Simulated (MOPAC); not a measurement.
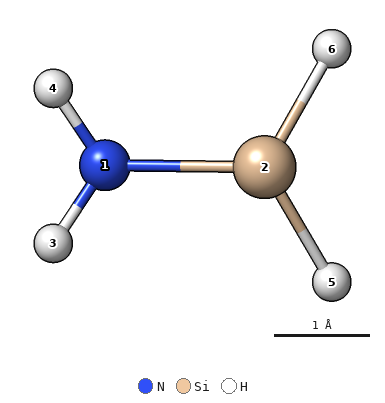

The structure (ball-and-stick view, seen at a tilt; atoms are numbered from 1 in the order of the input). Bond lengths as drawn: H–N 1.00 Å, H–Si 1.49 Å and N–Si 1.75 Å.

## SiNH4: frequency calculation

- system: SiNH4, multiplicity 2
- method: PM3, unrestricted (MOPAC 23.2.5)

The geometry was optimised with PM3.

**Input (calc.mop)**
```
PM3 FORCE THERMO(200,600,200) DOUBLET THREADS=1 AUX(PRECISION=6)
H4NSi, PM3
N[SiH2]
N     -0.074086 +1    -0.893502 +1     0.005133 +1
Si     0.287473 +1     0.818042 +1     0.135024 +1
H      0.592682 +1    -1.482740 +1    -0.443444 +1
H     -0.457079 +1    -1.355208 +1     0.800839 +1
H      0.712485 +1     1.385722 +1    -1.176677 +1
H     -0.866377 +1     1.576885 +1     0.697320 +1
```

Machine: 1 thread of Arm Neoverse N1, 16 GiB of memory available, shared host.

Launched with:
```bash
mopac calc.mop
```

**Log**
```
MOPAC v23.2.5
PM3 CALCULATION RESULTS

 *  PM3        - The PM3 Hamiltonian to be used
 *  DOUBLET    - SPIN STATE DEFINED AS A DOUBLET
 *  FORCE      - FORCE CALCULATION SPECIFIED
 *  THREADS=1  - MULTI-THREADING NOT USED
 *  AUX        - OUTPUT AUXILIARY INFORMATION
 *  THERMO     - THERMODYNAMIC QUANTITIES TO BE CALCULATED
PM3 FORCE THERMO(200,600,200) DOUBLET THREADS=1 AUX(PRECISION=6)
 H4NSi, PM3
 N[SiH2]
   ATOM   CHEMICAL          X               Y               Z
  NUMBER   SYMBOL      (ANGSTROMS)     (ANGSTROMS)     (ANGSTROMS)

     1       N         -0.07408600  *  -0.89350200  *   0.00513300  *
     2      Si          0.28747300  *   0.81804200  *   0.13502400  *
     3       H          0.59268200  *  -1.48274000  *  -0.44344400  *
     4       H         -0.45707900  *  -1.35520800  *   0.80083900  *
     5       H          0.71248500  *   1.38572200  *  -1.17667700  *
     6       H         -0.86637700  *   1.57688500  *   0.69732000  *

          CARTESIAN COORDINATES

    NO.       ATOM           X           Y           Z

     1         N         -0.0741     -0.8935      0.0051
     2        Si          0.2875      0.8180      0.1350
     3         H          0.5927     -1.4827     -0.4434
     4         H         -0.4571     -1.3552      0.8008
     5         H          0.7125      1.3857     -1.1767
     6         H         -0.8664      1.5769      0.6973

           Empirical Formula: H4 N Si  =     6 atoms

      MOLECULAR POINT GROUP   :   Cs

 DOUBLET STATE CALCULATION

          UHF CALCULATION, NO. OF ALPHA ELECTRONS =    7
                           NO. OF BETA  ELECTRONS =    6

          HEAT OF FORMATION =      14.740946 KCALS/MOLE

          CARTESIAN COORDINATE DERIVATIVES

   NUMBER  ATOM         X            Y            Z

     1       N      0.022063     0.017097    -0.014751
     2      Si      0.027044    -0.003720    -0.014352
     3       H     -0.021356    -0.018627    -0.001140
     4       H     -0.008304     0.006557     0.018015
     5       H     -0.007599    -0.010917     0.006722
     6       H     -0.011848     0.009610     0.005507

 DIPOLE           X         Y         Z       TOTAL
 POINT-CHG.    -0.567     0.348    -0.875     1.099
 HYBRID        -0.791    -0.234     0.586     1.012
 SUM           -1.358     0.114    -0.289     1.394

          GRADIENT NORM =   0.06061

          MOLECULAR WEIGHT =   46.12

          ROTATIONAL CONSTANTS IN CM(-1)

          A =    3.21157909   B =    0.44632620   C =    0.40820232

           PRINCIPAL MOMENTS OF INERTIA IN UNITS OF 10**(-40)*GRAM-CM**2

          A =        8.7162   B =       62.7181   C =       68.5757

          ORIENTATION OF MOLECULE IN FORCE CALCULATION

    NO.       ATOM         X         Y         Z

     1          N      -1.1480    0.0052   -0.0131
     2         Si       0.6061    0.0052   -0.0131
     3          H      -1.6187    0.8835   -0.0131
     4          H      -1.6185   -0.6343   -0.6152
     5          H       1.1505    0.9087    1.0409
     6          H       1.1504   -1.3753    0.1329

    FIRST DERIVATIVES WILL BE USED IN THE CALCULATION OF SECOND DERIVATIVES

          ESTIMATED TIME TO COMPLETE CALCULATION =        0.14 SECONDS

    FOR POINT-GROUP Cs   THERE ARE   2 UNIQUE SYMMETRY FUNCTIONS.

 STEP:   1 TIME =     0.00 SECS, INTEGRAL =      0.00 TIME LEFT: 172799.99
 STEP:   2 TIME =     0.00 SECS, INTEGRAL =      0.01 TIME LEFT: 172799.99
 STEP:   3 TIME =     0.00 SECS, INTEGRAL =      0.01 TIME LEFT: 172799.98
 STEP:   4 TIME =     0.00 SECS, INTEGRAL =      0.02 TIME LEFT: 172799.98
 STEP:   5 TIME =     0.00 SECS, INTEGRAL =      0.02 TIME LEFT: 172799.98
 STEP:   6 TIME =     0.00 SECS, INTEGRAL =      0.02 TIME LEFT: 172799.97
 STEP:   7 TIME =     0.00 SECS, INTEGRAL =      0.03 TIME LEFT: 172799.97
 STEP:   8 TIME =     0.00 SECS, INTEGRAL =      0.03 TIME LEFT: 172799.96
 STEP:   9 TIME =     0.00 SECS, INTEGRAL =      0.04 TIME LEFT: 172799.96
 STEP:  10                       INTEGRAL =      0.04 TIME LEFT: 172799.96
 STEP:  11                       INTEGRAL =      0.04 TIME LEFT: 172799.96
 STEP:  12                       INTEGRAL =      0.04 TIME LEFT: 172799.96
 STEP:  13 TIME =     0.00 SECS, INTEGRAL =      0.04 TIME LEFT: 172799.96
 STEP:  14 TIME =     0.00 SECS, INTEGRAL =      0.04 TIME LEFT: 172799.95
 STEP:  15 TIME =     0.00 SECS, INTEGRAL =      0.05 TIME LEFT: 172799.95
 STEP:  16                       INTEGRAL =      0.05 TIME LEFT: 172799.95
 STEP:  17                       INTEGRAL =      0.05 TIME LEFT: 172799.95
 STEP:  18                       INTEGRAL =      0.05 TIME LEFT: 172799.95

(To convert to Hartree/Bohr^2, multiply by (10^(-21) x N x a0^2)/(4.184 x 627.51) =  0.0642)

           FORCE MATRIX IN MILLIDYNES/ANGSTROM

                  N  1      Si  2       H  3       H  4       H  5       H  6
 ------------------------------------------------------------------------------
     N    1  12.945543
    Si    2   4.261334   6.903064
     H    3   6.237329   0.475267   6.896345
     H    4   6.236990   0.475551   0.893701   6.896345
     H    5   0.250777   1.982912   0.017831   0.051819   2.099193
     H    6   0.250377   1.982377   0.051735   0.017851   0.182935   2.099193

          HEAT OF FORMATION =      14.740946 KCALS/MOLE

          ZERO POINT ENERGY      24.781 KCAL/MOL

           NORMAL COORDINATE ANALYSIS (Total motion = 1 Angstrom)

   Root No.       1         2         3         4         5         6         7         8

                 1 A"      2 A"      1 A'      2 A'      3 A'      3 A"      4 A'      5 A'

                 347.1     577.1     586.0     673.1     846.8     917.2     925.7    1668.1

           1    0.0000    0.0000    0.0278    0.0373   -0.0243   -0.0000    0.1687   -0.0509
           2   -0.0107    0.0141    0.0054    0.0209    0.0061    0.0523   -0.0081    0.0086
           3   -0.0043    0.0056   -0.0135   -0.0527   -0.0153    0.0208    0.0204   -0.0215
           4    0.0000    0.0000    0.0057   -0.0171   -0.0045    0.0000   -0.1032    0.0022
           5   -0.0074   -0.0182    0.0074   -0.0089    0.0031   -0.0194    0.0035    0.0005
           6   -0.0029   -0.0072   -0.0187    0.0224   -0.0078   -0.0077   -0.0088   -0.0012
           7   -0.0022    0.1209   -0.0830   -0.1143   -0.0557   -0.3225    0.2363    0.3342
           8   -0.0121    0.0823   -0.0587   -0.0680   -0.0128   -0.1299    0.0335    0.1710
           9    0.2992   -0.0179    0.1631    0.2160    0.0424   -0.0066   -0.0727    0.2603
          10    0.0022   -0.1209   -0.0830   -0.1143   -0.0557    0.3225    0.2363    0.3342
          11    0.1966    0.0475   -0.0692   -0.0988   -0.0198   -0.0990    0.0255   -0.3030
          12   -0.2259    0.0695    0.1588    0.2037    0.0396   -0.0843   -0.0758    0.0721
          13   -0.0236   -0.3142   -0.1896    0.0933    0.2873   -0.1099    0.0288   -0.0114
          14    0.1459    0.0672   -0.0952    0.1044   -0.2772    0.0155   -0.1079   -0.0074
          15   -0.1207    0.0958    0.1854   -0.1394    0.0909    0.0245    0.0209   -0.0032
          16    0.0236    0.3142   -0.1896    0.0933    0.2873    0.1099    0.0288   -0.0114
          17    0.0233    0.1146   -0.0580    0.0197    0.1392    0.0281    0.0642    0.0076
          18    0.1879   -0.0236    0.2001   -0.1731    0.2563   -0.0071    0.0893    0.0028

   Root No.       9        10        11        12

                 4 A"      6 A'      5 A"      7 A'

                1894.4    1905.9    3433.3    3560.2

           1    0.0000    0.0014    0.0000    0.0288
           2   -0.0009   -0.0002   -0.0505   -0.0070
           3   -0.0004    0.0006   -0.0201    0.0176
           4    0.0000    0.0127    0.0000    0.0004
           5   -0.0257   -0.0050   -0.0003   -0.0001
           6   -0.0102    0.0126   -0.0001    0.0001
           7    0.0000   -0.0089   -0.2313   -0.2051
           8   -0.0021   -0.0066    0.4111    0.4343
           9   -0.0005   -0.0029    0.0003    0.0287
          10   -0.0000   -0.0089    0.2313   -0.2051
          11   -0.0019    0.0067    0.2992   -0.3357
          12   -0.0011    0.0025    0.2819   -0.2770
          13    0.1882   -0.1787    0.0008   -0.0008
          14    0.2897   -0.3003    0.0003   -0.0009
          15    0.3383   -0.3268    0.0003   -0.0007
          16   -0.1883   -0.1787   -0.0008   -0.0008
          17    0.4429    0.4427    0.0004    0.0011
          18   -0.0473   -0.0314   -0.0000    0.0003

           MASS-WEIGHTED COORDINATE ANALYSIS (NORMAL COORDINATES)

   Root No.       1         2         3         4         5         6         7         8

                 1 A"      2 A"      1 A'      2 A'      3 A'      3 A"      4 A'      5 A'

                 347.1     577.1     586.0     673.1     846.8     917.2     925.7    1668.1

           1    0.0000    0.0000    0.2036    0.2560   -0.1510   -0.0000    0.6815   -0.2793
           2   -0.0789    0.0991    0.0392    0.1436    0.0377    0.3423   -0.0328    0.0470
           3   -0.0314    0.0394   -0.0989   -0.3616   -0.0948    0.1359    0.0825   -0.1182
           4    0.0000    0.0000    0.0595   -0.1662   -0.0396    0.0000   -0.5901    0.0172
           5   -0.0768   -0.1811    0.0770   -0.0866    0.0273   -0.1800    0.0200    0.0036
           6   -0.0305   -0.0720   -0.1938    0.2180   -0.0686   -0.0715   -0.0504   -0.0092
           7   -0.0043    0.2276   -0.1634   -0.2104   -0.0929   -0.5668    0.2561    0.4920
           8   -0.0239    0.1549   -0.1154   -0.1251   -0.0213   -0.2283    0.0363    0.2517
           9    0.5916   -0.0337    0.3208    0.3975    0.0707   -0.0117   -0.0787    0.3833
          10    0.0043   -0.2276   -0.1633   -0.2104   -0.0929    0.5668    0.2561    0.4920
          11    0.3886    0.0895   -0.1362   -0.1818   -0.0331   -0.1741    0.0276   -0.4461
          12   -0.4467    0.1309    0.3124    0.3749    0.0661   -0.1482   -0.0821    0.1061
          13   -0.0468   -0.5915   -0.3731    0.1717    0.4789   -0.1932    0.0312   -0.0168
          14    0.2885    0.1264   -0.1872    0.1922   -0.4621    0.0273   -0.1169   -0.0110
          15   -0.2386    0.1803    0.3648   -0.2566    0.1515    0.0430    0.0226   -0.0047
          16    0.0467    0.5915   -0.3731    0.1718    0.4789    0.1932    0.0312   -0.0168
          17    0.0461    0.2157   -0.1141    0.0363    0.2321    0.0494    0.0695    0.0112
          18    0.3716   -0.0444    0.3937   -0.3186    0.4273   -0.0126    0.0967    0.0042

   Root No.       9        10        11        12

                 4 A"      6 A'      5 A"      7 A'

                1894.4    1905.9    3433.3    3560.2

           1    0.0000    0.0079    0.0000    0.1548
           2   -0.0049   -0.0013   -0.2699   -0.0377
           3   -0.0020    0.0033   -0.1073    0.0949
           4    0.0000    0.0984    0.0000    0.0033
           5   -0.1939   -0.0385   -0.0026   -0.0004
           6   -0.0770    0.0970   -0.0010    0.0011
           7    0.0001   -0.0131   -0.3318   -0.2962
           8   -0.0030   -0.0097    0.5897    0.6272
           9   -0.0007   -0.0042    0.0004    0.0414
          10   -0.0001   -0.0131    0.3318   -0.2962
          11   -0.0026    0.0098    0.4292   -0.4848
          12   -0.0015    0.0037    0.4044   -0.4001
          13    0.2692   -0.2612    0.0012   -0.0012
          14    0.4143   -0.4391    0.0004   -0.0012
          15    0.4838   -0.4778    0.0004   -0.0011
          16   -0.2692   -0.2612   -0.0012   -0.0012
          17    0.6334    0.6473    0.0006    0.0017
          18   -0.0676   -0.0460   -0.0000    0.0004

          DESCRIPTION OF VIBRATIONS

 VIBRATION          1    1A"         ATOM PAIR     ENERGY CONTRIBUTION    RADIAL
 FREQUENCY           347.07         N 1 -- H 3         +40.3% (127.0%)      0.7%
 TRANSITION DIPOLE   0.3724         N 1 -- H 4         +40.3% (127.0%)      0.7%
 TRAVEL (Ang.)       0.8175         Si2 -- H 5          +8.8% ( 59.3%)      1.8%
 REDUCED MASS        0.2907         Si2 -- H 6          +8.8% ( 59.3%)      1.8%
 EFFECTIVE MASS      1.7449
 FORCE CONSTANT      0.0206

 VIBRATION          2    2A"         ATOM PAIR     ENERGY CONTRIBUTION    RADIAL
 FREQUENCY           577.11         Si2 -- H 6         +32.6% ( 75.6%)      4.4%
 TRANSITION DIPOLE   0.3666         Si2 -- H 5         +32.6% ( 75.6%)      4.4%
 TRAVEL (Ang.)       0.5588         N 1 -- H 4         +15.5% ( 52.1%)      5.7%
 REDUCED MASS        0.3742         N 1 -- H 3         +15.5% ( 52.1%)      5.6%
 EFFECTIVE MASS      2.1872
 FORCE CONSTANT      0.0734

 VIBRATION          3    1A'         ATOM PAIR     ENERGY CONTRIBUTION    RADIAL
 FREQUENCY           585.98         Si2 -- H 5         +27.6% ( 54.9%)      1.0%
 TRANSITION DIPOLE   0.6261         Si2 -- H 6         +27.6% ( 54.9%)      1.0%
 TRAVEL (Ang.)       0.5883         N 1 -- H 3         +19.2% ( 45.9%)      0.4%
 REDUCED MASS        0.3325         N 1 -- H 4         +19.2% ( 45.9%)      0.4%
 EFFECTIVE MASS      2.2331
 FORCE CONSTANT      0.0673

 VIBRATION          4    2A'         ATOM PAIR     ENERGY CONTRIBUTION    RADIAL
 FREQUENCY           673.14         N 1 -- H 3         +29.3% ( 55.9%)      0.0%
 TRANSITION DIPOLE   1.4755         N 1 -- H 4         +29.3% ( 55.9%)      0.0%
 TRAVEL (Ang.)       0.3194         N 1 -- Si2         +18.0% ( 43.8%)     31.4%
 REDUCED MASS        0.9818         Si2 -- H 6         +11.7% ( 35.3%)      0.4%
 EFFECTIVE MASS      4.9397         Si2 -- H 5         +11.7% ( 35.3%)      0.4%
 FORCE CONSTANT      0.2621

 VIBRATION          5    3A'         ATOM PAIR     ENERGY CONTRIBUTION    RADIAL
 FREQUENCY           846.76         Si2 -- H 6         +40.8% ( 55.0%)      0.4%
 TRANSITION DIPOLE   0.4863         Si2 -- H 5         +40.8% ( 55.0%)      0.4%
 TRAVEL (Ang.)       0.4185         N 1 -- H 4          +6.3% ( 21.6%)     18.3%
 REDUCED MASS        0.4546         N 1 -- H 3          +6.3% ( 21.6%)     18.4%
 EFFECTIVE MASS      1.5674
 FORCE CONSTANT      0.1920

 VIBRATION          6    3A"         ATOM PAIR     ENERGY CONTRIBUTION    RADIAL
 FREQUENCY           917.16         N 1 -- H 4         +42.5% ( 86.1%)      8.3%
 TRANSITION DIPOLE   0.1658         N 1 -- H 3         +42.5% ( 86.1%)      8.3%
 TRAVEL (Ang.)       0.3555         N 1 -- Si2         +11.3% ( 44.4%)      0.0%
 REDUCED MASS        0.5817         Si2 -- H 5          +1.8% ( 17.8%)     19.8%
 EFFECTIVE MASS      3.6956
 FORCE CONSTANT      0.2883

 VIBRATION          7    4A'         ATOM PAIR     ENERGY CONTRIBUTION    RADIAL
 FREQUENCY           925.73         N 1 -- Si2         +45.7% (103.1%)     98.8%
 TRANSITION DIPOLE   0.8096         N 1 -- H 3         +20.6% ( 69.1%)     32.4%
 TRAVEL (Ang.)       0.1051         N 1 -- H 4         +20.6% ( 69.1%)     32.3%
 REDUCED MASS        6.5997         Si2 -- H 6          +6.6% ( 39.2%)      9.3%
 EFFECTIVE MASS     17.6419
 FORCE CONSTANT      3.3323

 VIBRATION          8    5A'         ATOM PAIR     ENERGY CONTRIBUTION    RADIAL
 FREQUENCY          1668.14         N 1 -- H 4         +47.3% ( 58.8%)      3.8%
 TRANSITION DIPOLE   0.2247         N 1 -- H 3         +47.3% ( 58.8%)      3.8%
 TRAVEL (Ang.)       0.2745         N 1 -- Si2          +5.2% ( 19.5%)     86.5%
 REDUCED MASS        0.5366
 EFFECTIVE MASS      1.8209
 FORCE CONSTANT      0.8797

 VIBRATION          9    4A"         ATOM PAIR     ENERGY CONTRIBUTION    RADIAL
 FREQUENCY          1894.35         Si2 -- H 5         +49.9% ( 71.4%)     98.4%
 TRANSITION DIPOLE   0.1350         Si2 -- H 6         +49.9% ( 71.4%)     98.5%
 TRAVEL (Ang.)       0.2631         N 1 -- Si2          +0.2% (  4.9%)      0.0%
 REDUCED MASS        0.5142
 EFFECTIVE MASS      1.4284
 FORCE CONSTANT      1.0872

 VIBRATION         10    6A'         ATOM PAIR     ENERGY CONTRIBUTION    RADIAL
 FREQUENCY          1905.86         Si2 -- H 6         +49.9% ( 70.1%)     98.2%
 TRANSITION DIPOLE   0.1848         Si2 -- H 5         +49.9% ( 70.1%)     98.2%
 TRAVEL (Ang.)       0.2674         N 1 -- Si2          +0.1% (  3.6%)     44.6%
 REDUCED MASS        0.4947
 EFFECTIVE MASS      1.2106
 FORCE CONSTANT      1.0587

 VIBRATION         11    5A"         ATOM PAIR     ENERGY CONTRIBUTION    RADIAL
 FREQUENCY          3433.28         N 1 -- H 3         +49.6% ( 72.8%)     97.2%
 TRANSITION DIPOLE   0.0918         N 1 -- H 4         +49.6% ( 72.8%)     97.2%
 TRAVEL (Ang.)       0.1939         N 1 -- Si2          +0.7% (  8.9%)      0.0%
 REDUCED MASS        0.5222
 EFFECTIVE MASS      1.5317
 FORCE CONSTANT      3.6267

 VIBRATION         12    7A'         ATOM PAIR     ENERGY CONTRIBUTION    RADIAL
 FREQUENCY          3560.19         N 1 -- H 4         +49.9% ( 68.7%)     98.5%
 TRANSITION DIPOLE   0.1992         N 1 -- H 3         +49.9% ( 68.7%)     98.5%
 TRAVEL (Ang.)       0.1973         N 1 -- Si2          +0.3% (  5.3%)     69.3%
 REDUCED MASS        0.4864
 EFFECTIVE MASS      1.2182
 FORCE CONSTANT      3.6326

      SYMMETRY NUMBER FOR POINT-GROUP Cs  =  1

          SYSTEM IS A GROUND STATE

 N[SiH2]
 H4NSi, PM3

          MOLECULE IS NOT LINEAR

          THERE ARE 12 GENUINE VIBRATIONS IN THIS SYSTEM
          THIS THERMODYNAMICS CALCULATION IS LIMITED TO
          MOLECULES WHICH HAVE NO INTERNAL ROTATIONS

                    CALCULATED THERMODYNAMIC PROPERTIES
                                          *
   TEMP. (K)   PARTITION FUNCTION   H.O.F.    ENTHALPY  HEAT CAPACITY ENTROPY
                                   KCAL/MOL   CAL/MOLE    CAL/K/MOL  CAL/K/MOL

 298.00  VIB.     0.1510D+01                   625.9889     6.1965     2.9199
         ROT.     0.6907D+04                   888.2803     2.9808    20.5483
         INT.     0.1043D+05                  1514.2692     9.1773    23.4681
         TRA.     0.3028D+27                  1480.4672     4.9680    37.4091
         TOT.                       14.741    2994.7364    14.1453    60.8772

 200.00  VIB.     0.1138D+01                   168.3503     3.0801     1.0991
         ROT.     0.3798D+04                   596.1613     2.9808    19.3596
         INT.     0.4323D+04                   764.5115     6.0609    20.4587
         TRA.     0.1665D+27                   993.6021     4.9680    35.4280
         TOT.                       13.504    1758.1137    11.0290    55.8867

 400.00  VIB.     0.2276D+01                  1398.7109     8.8452     5.1308
         ROT.     0.1074D+05                  1192.3226     2.9808    21.4257
         INT.     0.2444D+05                  2591.0335    11.8260    26.5565
         TRA.     0.4710D+27                  1987.2043     4.9680    38.8715
         TOT.                       16.324    4578.2377    16.7940    65.4281

 600.00  VIB.     0.5908D+01                  3563.2032    12.5367     9.4685
         ROT.     0.1973D+05                  1788.4838     2.9808    22.6343
         INT.     0.1166D+06                  5351.6870    15.5175    32.1028
         TRA.     0.8652D+27                  2980.8064     4.9680    40.8859
         TOT.                       20.079    8332.4934    20.4855    72.9887

   *: NOTE: HEATS OF FORMATION ARE RELATIVE TO THE
            ELEMENTS IN THEIR STANDARD STATE AT 298K
              (=  Standard Enthalpy of Formation).

            Hvib:  Zero-point energy is not included.
                   frequencies of less than zero cm-1 are not included.
            Hrot = (3/2)RT
            Htra = (3/2)RT + pV = (5/2)RT

            Heat capacity is Cp, not Cv

           FORCE CONSTANT IN CARTESIAN COORDINATES (Millidynes/A)

    ATOM   CHEMICAL       X               Y               Z
   NUMBER   SYMBOL  FORCE CONSTANT  FORCE CONSTANT  FORCE CONSTANT

      1       N        8.082443        8.234442        3.139206
      2      Si        5.782298        3.073308        1.682527
      3       H        2.056547        5.537801        0.349041
      4       H        2.056444        3.427574        2.459371
      5       H        0.524472        0.906798        1.057489
      6       H        0.524497        1.797930        0.166332

 *                    *
 * JOB ENDED NORMALLY *
 *                    *

 TOTAL JOB TIME:             0.07 SECONDS

 == MOPAC DONE ==
```

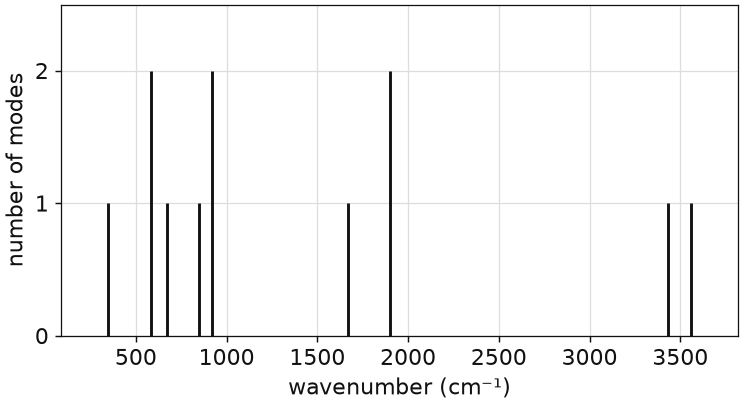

Harmonic vibrational wavenumbers from the force constants; neighbouring modes closer than 15 cm⁻¹ are counted in one stick. 12 modes from 347 to 3560 cm⁻¹, none imaginary.

**Key numbers**

```tsv
quantity	value
outcome	converged
heat of formation	14.74 kcal/mol
basis functions	12
zero-point energy	0.039492 hartree
wavenumbers, lowest and highest	347 and 3560 cm⁻¹
peak memory	0.071 GiB
```

**Remarks**

MOPAC's energies along a path are heats of formation.
